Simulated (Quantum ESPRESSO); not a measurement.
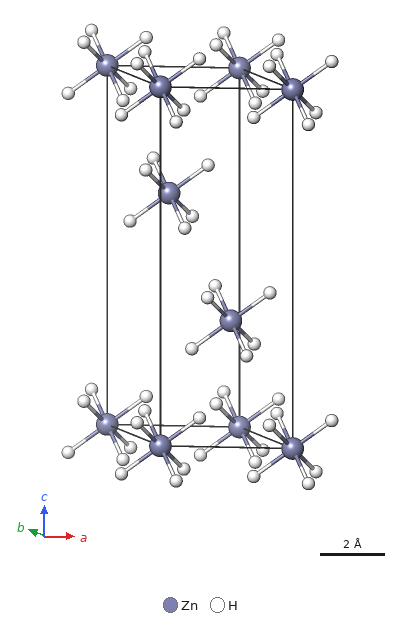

Fig. 1: The structure as given in the input (ball-and-stick view of the cell 3 times as large as that of the calculation, set on its symmetry axes, seen slightly off an axis). An atom can appear more than once, as a periodic image. Near neighbours in the periodic cell (some may lie outside the picture): Zn has 6 H at 1.53 Å; H has 1 Zn at 1.53 Å.

# Run report: ZnH6, relaxation of cell and atoms (part 1 of 3)

- system: ZnH6 (R-3, 7 atoms in the cell)
- method: Kohn-Sham DFT of a periodic cell, WC, GBRV 1.5 LDA (Quantum ESPRESSO 7.5)

The structure was made by swapping elements on the sites of another compound; it need not be a known phase. The run did not end well.

Input:
```
&CONTROL
  calculation = 'vc-relax'
  prefix = 'pwscf'
  outdir = './tmp'
  pseudo_dir = './pseudo'
  tprnfor = .true.
  tstress = .true.
  disk_io = 'low'
  nstep = 40
  forc_conv_thr = 0.0004
  etot_conv_thr = 1d-05
/
&SYSTEM
  ibrav = 0
  nat = 7
  ntyp = 2
  ecutwfc = 45
  ecutrho = 360
  nbnd = 20
  input_dft = 'wc'
  occupations = 'smearing'
  smearing = 'fd'
  degauss = 0.01469973
/
&ELECTRONS
  conv_thr = 1.4d-09
  electron_maxstep = 120
  mixing_beta = 0.5
/
&IONS
  ion_dynamics = 'bfgs'
/
&CELL
  cell_dynamics = 'bfgs'
  press = 0
  press_conv_thr = 0.3
/
ATOMIC_SPECIES
Zn    65.3800 zn_lda_v1.uspp.F.UPF
H      1.0080 h_lda_v1.4.uspp.F.UPF
CELL_PARAMETERS angstrom
   2.0873784200    1.2051484900    3.8126892200
  -2.0873784200    1.2051484900    3.8126892200
   0.0000000000   -2.4102969900    3.8126892200
ATOMIC_POSITIONS crystal
Zn     0.0000000000    0.0000000000    0.0000000000
H      0.3750000000    0.0800000000    0.7850000300
H      0.7850000300    0.3750000000    0.0800000000
H      0.0800000000    0.7850000300    0.3750000000
H      0.6250000000    0.9200000000    0.2149999700
H      0.2149999700    0.6250000000    0.9200000000
H      0.9200000000    0.2149999700    0.6250000000
K_POINTS automatic
6 6 6 0 0 0
```

Run as:
```bash
OMP_NUM_THREADS=1 pw.x -in pw.in > pw.out
```

What the program printed:
```
This program is part of the open-source Quantum ESPRESSO suite
     for quantum simulation of materials; please cite
         "P. Giannozzi et al., J. Phys.:Condens. Matter 21 395502 (2009);
         "P. Giannozzi et al., J. Phys.:Condens. Matter 29 465901 (2017);
         "P. Giannozzi et al., J. Chem. Phys. 152 154105 (2020);
          URL
     in publications or presentations arising from this work. More details at

     IMPORTANT: XC functional enforced from input :
     Exchange-correlation= WC
                           (   1   4  11   4   0   0   0)
     Any further DFT definition will be discarded
     Please, verify this is what you really want

     Message from routine setup:
     using ibrav=0 with symmetry is DISCOURAGED, use correct ibrav instead

     G-vector sticks info
     --------------------
     sticks:   dense  smooth     PW     G-vecs:    dense   smooth      PW
     Sum        1703     853    271                44725    15817    2759

     Using Slab Decomposition

     bravais-lattice index     =            0
     lattice parameter (alat)  =       8.5239  a.u.
     unit-cell volume          =     388.3479 (a.u.)^3
     number of atoms/cell      =            7
     number of atomic types    =            2
     number of electrons       =        26.00
     number of Kohn-Sham states=           20
     kinetic-energy cutoff     =      45.0000  Ry
     charge density cutoff     =     360.0000  Ry
     scf convergence threshold =      1.4E-09
     mixing beta               =       0.5000
     number of iterations used =            8  plain     mixing
     energy convergence thresh.=      1.0E-05
     force convergence thresh. =      4.0E-04
     press convergence thresh. =      3.0E-01
     Exchange-correlation= WC
                           (   1   4  11   4   0   0   0)
     nstep                     =           40

     celldm(1)=   8.523928  celldm(2)=   0.000000  celldm(3)=   0.000000
     celldm(4)=   0.000000  celldm(5)=   0.000000  celldm(6)=   0.000000

     crystal axes: (cart. coord. in units of alat)
               a(1) = (   0.462765   0.267177   0.845260 )
               a(2) = (  -0.462765   0.267177   0.845260 )
               a(3) = (   0.000000  -0.534355   0.845260 )

     reciprocal axes: (cart. coord. in units 2 pi/alat)
               b(1) = (  1.080463  0.623805  0.394356 )
               b(2) = ( -1.080463  0.623805  0.394356 )
               b(3) = (  0.000000 -1.247611  0.394356 )

     PseudoPot. # 1 for Zn read from file:
     zn_lda_v1.uspp.F.UPF
     Pseudo is Ultrasoft, Zval = 20.0
     Generated by new atomic code, or converted to UPF format
     Using radial grid of  943 points,  6 beta functions with:
                l(1) =   0
                l(2) =   0
                l(3) =   1
                l(4) =   1
                l(5) =   2
                l(6) =   2
     Q(r) pseudized with  8 coefficients,  rinner =    1.100   1.100   1.100
                                                       1.100   1.100

     PseudoPot. # 2 for H  read from file:
     h_lda_v1.4.uspp.F.UPF
     Pseudo is Ultrasoft, Zval =  1.0
     Generated by new atomic code, or converted to UPF format
     Using radial grid of  615 points,  2 beta functions with:
                l(1) =   0
                l(2) =   0
     Q(r) pseudized with  8 coefficients,  rinner =    0.700

     atomic species   valence    mass     pseudopotential
     Zn               20.00    65.38000     Zn( 1.00)
     H                 1.00     1.00800     H ( 1.00)

      6 Sym. Ops., with inversion, found

   Cartesian axes

     site n.     atom                  positions (alat units)
         1        Zn     tau(   1) = (   0.0000000   0.0000000   0.0000000  )
         2        H      tau(   2) = (   0.1365156  -0.2979028   1.0481228  )
         3        H      tau(   3) = (   0.1897336   0.2671774   1.0481228  )
         4        H      tau(   4) = (  -0.3262492   0.0307254   1.0481228  )
         5        H      tau(   5) = (  -0.1365156   0.2979028   1.4876582  )
         6        H      tau(   6) = (  -0.1897336  -0.2671774   1.4876582  )
         7        H      tau(   7) = (   0.3262492  -0.0307254   1.4876582  )

     number of k points=    40  Fermi-Dirac smearing, width (Ry)=  0.0147
                       cart. coord. in units 2pi/alat
        k(    1) = (   0.0000000   0.0000000   0.0000000), wk =   0.0092593
        k(    2) = (   0.0000000  -0.2079351   0.0657260), wk =   0.0555556
        k(    3) = (   0.0000000  -0.4158702   0.1314519), wk =   0.0555556
        k(    4) = (  -0.0000000   0.6238054  -0.1971779), wk =   0.0277778
        k(    5) = (  -0.1800771  -0.1039676   0.1314519), wk =   0.0555556
        k(    6) = (  -0.1800771  -0.3119027   0.1971779), wk =   0.0555556
        k(    7) = (  -0.1800771   0.7277729  -0.1314519), wk =   0.0555556
        k(    8) = (  -0.1800771   0.5198378  -0.0657260), wk =   0.0555556
        k(    9) = (  -0.1800771   0.3119027   0.0000000), wk =   0.0555556
        k(   10) = (  -0.3601542  -0.2079351   0.2629039), wk =   0.0555556
        k(   11) = (  -0.3601542   0.8317405  -0.0657260), wk =   0.0555556
        k(   12) = (  -0.3601542   0.6238054   0.0000000), wk =   0.0555556
        k(   13) = (   0.5402313   0.3119027  -0.3943558), wk =   0.0277778
        k(   14) = (   0.0000000   0.0000000   0.1971779), wk =   0.0185185
        k(   15) = (   0.0000000  -0.2079351   0.2629039), wk =   0.0555556
        k(   16) = (   0.0000000   0.8317405  -0.0657260), wk =   0.0555556
        k(   17) = (   0.0000000   0.6238054   0.0000000), wk =   0.0555556
        k(   18) = (   0.0000000   0.4158702   0.0657260), wk =   0.0555556
        k(   19) = (  -0.1800771  -0.1039676   0.3286298), wk =   0.0555556
        k(   20) = (  -0.1800771   0.9357080   0.0000000), wk =   0.0555556
        k(   21) = (  -0.1800771   0.7277729   0.0657260), wk =   0.0555556
        k(   22) = (  -0.1800771   0.5198378   0.1314519), wk =   0.0555556
        k(   23) = (   0.7203084   0.4158702  -0.3286298), wk =   0.0555556
        k(   24) = (   0.7203084   0.2079351  -0.2629039), wk =   0.0555556
        k(   25) = (   0.7203084  -0.0000000  -0.1971779), wk =   0.0555556
        k(   26) = (   0.5402313   0.3119027  -0.1971779), wk =   0.0555556
        k(   27) = (   0.0000000   0.0000000   0.3943558), wk =   0.0185185
        k(   28) = (   0.0000000   1.0396756   0.0657260), wk =   0.0555556
        k(   29) = (   0.0000000   0.8317405   0.1314519), wk =   0.0555556
        k(   30) = (   0.9003855   0.5198378  -0.2629039), wk =   0.0555556
        k(   31) = (   0.9003855   0.3119027  -0.1971779), wk =   0.0555556
        k(   32) = (  -0.0000000   0.0000000  -0.5915337), wk =   0.0092593
        k(   33) = (  -0.1800771   0.3119027  -0.1971779), wk =   0.0555556
        k(   34) = (  -0.1800771  -0.7277729   0.1314519), wk =   0.0555556
        k(   35) = (  -0.1800771  -0.5198378   0.0657260), wk =   0.0555556
        k(   36) = (  -0.3601542  -0.8317405   0.0657260), wk =   0.0555556
        k(   37) = (  -0.1800771  -0.9357080  -0.0000000), wk =   0.0555556
        k(   38) = (  -0.1800771  -0.7277729  -0.0657260), wk =   0.0555556
        k(   39) = (  -0.1800771  -0.5198378  -0.1314519), wk =   0.0555556
        k(   40) = (   0.7203084  -0.2079351   0.2629039), wk =   0.0555556

     Dense  grid:    44725 G-vectors     FFT dimensions: (  54,  54,  54)

     Smooth grid:    15817 G-vectors     FFT dimensions: (  40,  40,  40)

     Initial potential from superposition of free atoms

     starting charge      25.9998, renormalised to      26.0000
     Starting wfcs are   19 randomized atomic wfcs +    1 random wfcs

     Self-consistent Calculation

     iteration #  1     ecut=    45.00 Ry     beta= 0.50
     Davidson diagonalization with overlap
     ethr =  1.00E-02,  avg # of iterations =  4.7

     total energy              =    -467.93832593 Ry
     estimated scf accuracy    <       0.51070367 Ry

     iteration #  2     ecut=    45.00 Ry     beta= 0.50
     Davidson diagonalization with overlap
     ethr =  1.96E-03,  avg # of iterations =  2.0

     total energy              =    -468.08556441 Ry
     estimated scf accuracy    <       0.61343810 Ry

     iteration #  3     ecut=    45.00 Ry     beta= 0.50
     Davidson diagonalization with overlap
     ethr =  1.96E-03,  avg # of iterations =  2.0

     total energy              =    -468.16001828 Ry
     estimated scf accuracy    <       0.01410935 Ry

     iteration #  4     ecut=    45.00 Ry     beta= 0.50
     Davidson diagonalization with overlap
     ethr =  5.43E-05,  avg # of iterations =  3.4

     total energy              =    -468.16307247 Ry
     estimated scf accuracy    <       0.01113101 Ry

     iteration #  5     ecut=    45.00 Ry     beta= 0.50
     Davidson diagonalization with overlap
     ethr =  4.28E-05,  avg # of iterations =  1.0

     total energy              =    -468.16391390 Ry
     estimated scf accuracy    <       0.00055287 Ry

     iteration #  6     ecut=    45.00 Ry     beta= 0.50
     Davidson diagonalization with overlap
     ethr =  2.13E-06,  avg # of iterations =  3.4

     total energy              =    -468.16405761 Ry
     estimated scf accuracy    <       0.00001745 Ry

     iteration #  7     ecut=    45.00 Ry     beta= 0.50
     Davidson diagonalization with overlap
     ethr =  6.71E-08,  avg # of iterations =  1.0

     total energy              =    -468.16405123 Ry
     estimated scf accuracy    <       0.00001512 Ry

     iteration #  8     ecut=    45.00 Ry     beta= 0.50
     Davidson diagonalization with overlap
     ethr =  5.81E-08,  avg # of iterations =  2.0

     total energy              =    -468.16405475 Ry
     estimated scf accuracy    <       0.00000084 Ry

     iteration #  9     ecut=    45.00 Ry     beta= 0.50
     Davidson diagonalization with overlap
     ethr =  3.21E-09,  avg # of iterations =  1.1

     total energy              =    -468.16405484 Ry
     estimated scf accuracy    <       0.00000002 Ry

     iteration # 10     ecut=    45.00 Ry     beta= 0.50
     Davidson diagonalization with overlap
     ethr =  6.60E-11,  avg # of iterations =  2.0

     End of self-consistent calculation

          k = 0.0000 0.0000 0.0000 (  1959 PWs)   bands (ev):

  -125.2448 -79.7986 -79.7627 -79.7627  -7.5920  -7.3956  -7.3956  -6.6262
    -6.5833  -6.5833  -0.6447   0.5880   0.5880   3.6077   3.6077   7.1071
     9.5362  10.5963  11.1936  11.1936

          k = 0.0000-0.2079 0.0657 (  1981 PWs)   bands (ev):

  -125.2448 -79.7986 -79.7628 -79.7628  -7.4189  -7.3962  -7.3003  -6.6147
    -6.5843  -6.5773  -0.7231  -0.2506   0.4202   3.2791   3.5662   7.6346
     9.5195  10.1523  10.4303  10.9726

          k = 0.0000-0.4159 0.1315 (  1972 PWs)   bands (ev):

  -125.2448 -79.7986 -79.7628 -79.7627  -7.4404  -7.3961  -6.7173  -6.6034
    -6.5634  -6.3795  -2.2994  -0.4407   0.1608   2.7797   3.2981   8.3820
     9.1347   9.5710  11.2488  12.0659

          k =-0.0000 0.6238-0.1972 (  1964 PWs)   bands (ev):

  -125.2448 -79.7986 -79.7627 -79.7627  -7.4537  -7.3968  -6.6496  -6.6057
    -6.5554  -5.7297  -3.4387  -0.4188   0.0761   2.5748   3.1025   8.4050
     8.5790  11.0017  11.4520  13.8456

          k =-0.1801-0.1040 0.1315 (  1980 PWs)   bands (ev):

  -125.2448 -79.7986 -79.7628 -79.7628  -7.4148  -7.3927  -7.2267  -6.6165
    -6.5819  -6.5785  -0.9545  -0.0359   0.0831   3.1035   3.6045   8.0797
     9.3724  10.3035  10.7567  12.0410

          k =-0.1801-0.3119 0.1972 (  1978 PWs)   bands (ev):

  -125.2448 -79.7986 -79.7628 -79.7627  -7.4193  -7.3916  -6.7460  -6.5940
    -6.5864  -6.4663  -1.6566  -0.8224  -0.2017   2.5997   3.4725   8.9381
    10.1221  10.2470  10.4372  12.2846

          k =-0.1801 0.7278-0.1315 (  1970 PWs)   bands (ev):

  -125.2448 -79.7986 -79.7627 -79.7627  -7.4365  -7.3990  -6.6385  -6.5943
    -6.5685  -5.7177  -3.0311  -0.7603  -0.5788   2.3532   3.2932   9.1708
     9.9191  11.0218  11.6764  12.2791

          k =-0.1801 0.5198-0.0657 (  1979 PWs)   bands (ev):

  -125.2448 -79.7986 -79.7628 -79.7627  -7.4354  -7.4062  -6.6509  -6.5940
    -6.5672  -5.9073  -2.7142  -0.8414  -0.3511   2.5669   3.0653   8.9329
     9.9746  10.1339  10.9941  13.2592

          k =-0.1801 0.3119 0.0000 (  1981 PWs)   bands (ev):

  -125.2448 -79.7986 -79.7628 -79.7628  -7.4129  -7.4094  -6.8948  -6.5913
    -6.5876  -6.5256  -1.2087  -0.6660  -0.0687   2.9680   3.2157   8.1361
     9.2926   9.8794  11.1912  11.4266

          k =-0.3602-0.2079 0.2629 (  1978 PWs)   bands (ev):

  -125.2448 -79.7987 -79.7628 -79.7627  -7.4422  -7.3855  -6.6315  -6.5999
    -6.5660  -6.1726  -1.9479  -0.9990  -0.6741   1.9173   3.3869   9.3835
    10.3940  11.4245  12.0489  12.8019

          k =-0.3602 0.8317-0.0657 (  1988 PWs)   bands (ev):

  -125.2449 -79.7987 -79.7628 -79.7627  -7.4452  -7.3861  -6.6185  -6.5894
    -6.5696  -5.5057  -2.6186  -1.4036  -1.0692   1.6641   3.5417   9.7486
    11.0890  11.8705  12.7254  13.3925

          k =-0.3602 0.6238 0.0000 (  1976 PWs)   bands (ev):

  -125.2448 -79.7986 -79.7628 -79.7627  -7.4428  -7.3970  -6.6242  -6.5811
    -6.5729  -5.3364  -2.4570  -2.2522  -0.7043   1.9602   3.5534  10.2664
    10.3700  11.4996  11.6756  13.1800

          k = 0.5402 0.3119-0.3944 (  1990 PWs)   bands (ev):

  -125.2449 -79.7987 -79.7628 -79.7627  -7.4590  -7.3819  -6.6166  -6.5900
    -6.5578  -5.2585  -3.0555  -1.2604  -0.9837   1.3762   3.2487   9.6591
    12.0886  12.4534  13.2233  13.8453

          k = 0.0000 0.0000 0.1972 (  1989 PWs)   bands (ev):

  -125.2449 -79.7986 -79.7628 -79.7628  -7.3896  -7.3896  -7.3604  -6.6288
    -6.5828  -6.5828  -1.5188   0.4803   0.4803   3.6596   3.6596   8.2606
     9.0977  10.7887  10.7887  11.7093

          k = 0.0000-0.2079 0.2629 (  1992 PWs)   bands (ev):

  -125.2449 -79.7987 -79.7628 -79.7628  -7.4091  -7.3899  -6.9305  -6.6196
    -6.5841  -6.5734  -1.8789  -0.6090   0.4351   3.2509   3.8450   9.0686
     9.3362   9.9231  10.6583  12.2447

          k = 0.0000 0.8317-0.0657 (  1974 PWs)   bands (ev):

  -125.2448 -79.7986 -79.7628 -79.7627  -7.4317  -7.3967  -6.6320  -6.6037
    -6.5644  -6.0345  -2.6384  -1.4396   0.0084   2.9486   3.6440   8.4963
     9.3260  11.4854  11.8453  12.4911

          k = 0.0000 0.6238 0.0000 (  1968 PWs)   bands (ev):

  -125.2448 -79.7986 -79.7628 -79.7627  -7.4344  -7.4076  -6.6379  -6.6067
    -6.5576  -5.6784  -3.1001  -1.0497  -0.3137   2.9366   3.0258   8.2142
     9.4495  10.4974  12.7574  13.8706

          k = 0.0000 0.4159 0.0657 (  1975 PWs)   bands (ev):

  -125.2448 -79.7986 -79.7628 -79.7628  -7.4150  -7.4137  -6.7404  -6.6044
    -6.5658  -6.4196  -1.6647  -0.6646  -0.2817   2.6258   3.2105   8.4304
     8.8558  10.7421  11.4254  12.1773

          k =-0.1801-0.1040 0.3286 (  1993 PWs)   bands (ev):

  -125.2449 -79.7987 -79.7629 -79.7628  -7.4126  -7.3757  -6.7251  -6.6231
    -6.5801  -6.5713  -2.3844  -0.2099  -0.1133   3.1039   3.7375   9.2123
     9.8864  10.7075  11.1028  13.0945

          k =-0.1801 0.9357 0.0000 (  1990 PWs)   bands (ev):

  -125.2449 -79.7987 -79.7628 -79.7628  -7.4189  -7.3840  -6.6172  -6.5907
    -6.5829  -6.0348  -2.5187  -1.4722  -0.4453   2.6838   3.8113   9.5652
     9.9996  10.7898  12.5781  13.5688

          k =-0.1801 0.7278 0.0657 (  1977 PWs)   bands (ev):

  -125.2448 -79.7986 -79.7628 -79.7627  -7.4267  -7.4015  -6.6191  -6.5938
    -6.5687  -5.4033  -2.7858  -1.8565  -0.9158   2.5296   3.5674   9.0519
    10.6677  11.1463  12.5752  13.3752

          k =-0.1801 0.5198 0.1315 (  1980 PWs)   bands (ev):

  -125.2448 -79.7987 -79.7628 -79.7627  -7.4280  -7.4020  -6.6414  -6.5936
    -6.5703  -5.8439  -2.2422  -1.3971  -0.7156   2.3272   3.1949   9.0418
    10.0223  11.2638  12.3308  12.5953

          k = 0.7203 0.4159-0.3286 (  1983 PWs)   bands (ev):

  -125.2448 -79.7987 -79.7628 -79.7627  -7.4390  -7.3791  -6.6162  -6.5870
    -6.5667  -5.6292  -2.8205  -1.6214  -0.7428   2.3899   3.4395   9.6050
    11.0259  12.0594  12.3482  14.1681

          k = 0.7203 0.2079-0.2629 (  1988 PWs)   bands (ev):

  -125.2449 -79.7987 -79.7628 -79.7627  -7.4409  -7.3915  -6.6162  -6.5831
    -6.5691  -5.2351  -2.6981  -1.8233  -1.4583   2.2865   3.5895   9.1711
    10.9929  12.6554  13.1958  13.8651
```

Timing: the WC cell relaxation behind this (7 atoms in its input) lasted 12 min of wall time on one thread of Intel Xeon Platinum 8488C (Sapphire Rapids). The host was shared with other jobs.
